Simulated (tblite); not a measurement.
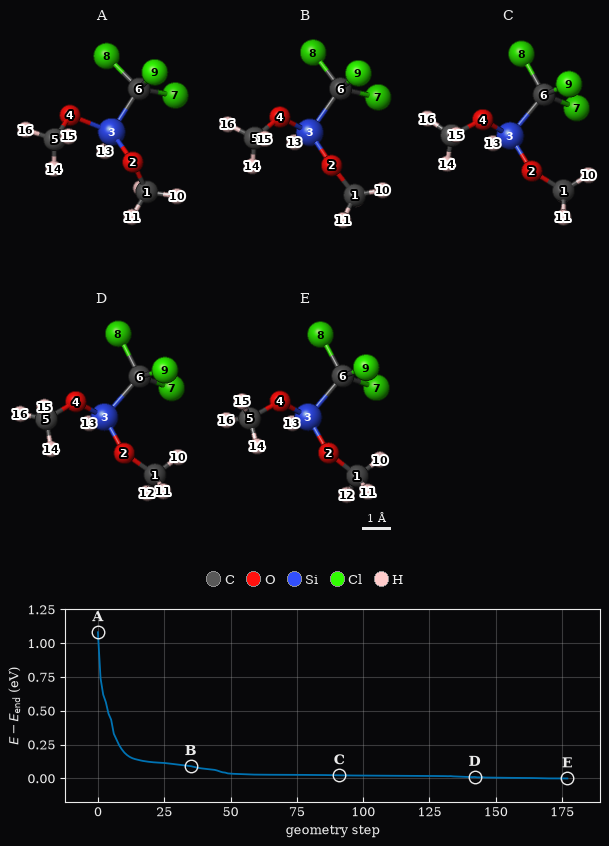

Frames of a relaxation of C$_{3}$H$_{7}$Cl$_{3}$O$_{2}$Si, marked on the history of the run. A ball-and-stick model, seen from a free direction.

All numbers below come from GFN2-xTB geometry optimisation, gas phase in tblite 0.8.0. 

Describe the path.

After 177 geometry steps the energy has fallen by 1.082 eV. H11 moves most after the best rigid fit: 1.26 Å. By element the largest moves are H 1.26 Å, O 0.61 Å, Cl 0.54 Å, C 0.34 Å, Si 0.25 Å. Some distances before and after: Si3–O4 1.731 → 1.599 Å, O2–Si3 1.684 → 1.608 Å, Si3–C6 1.865 → 1.938 Å, C1–H11 1.116 → 1.090 Å. Among the angles between lasting bonds that change: C1–O2–Si3 108.9° → 133.0°, Si3–O4–C5 112.0° → 130.1°, Si3–C6–Cl8 105.7° → 112.3°. Among other motions, groups turn about O4–C5 by about 90°, C1–O2 by about 80°, O2–Si3 by about 40°. The run took 2.1 s on 1 thread of Arm Neoverse V1 (shared host). From step 0 to 35: H13 moves most (0.60 Å), energy −0.991 eV. From step 35 to 91: H11 moves most (0.62 Å), energy −0.068 eV. From step 91 to 142: H12 moves most (0.68 Å), energy −0.012 eV. From step 142 to 177: H atoms move most (0.30 Å), energy −0.011 eV.

```csv
step,"E − E(0), eV"
0,0.0000
1,-0.3407
2,-0.4614
3,-0.5175
4,-0.6024
5,-0.6470
6,-0.7511
7,-0.7927
8,-0.8351
9,-0.8657
10,-0.8907
19,-0.9579
28,-0.9738
36,-0.9950
45,-1.0232
54,-1.0498
63,-1.0539
72,-1.0550
80,-1.0556
89,-1.0581
98,-1.0600
107,-1.0607
115,-1.0624
124,-1.0635
133,-1.0644
142,-1.0706
151,-1.0766
159,-1.0774
168,-1.0806
177,-1.0816
```
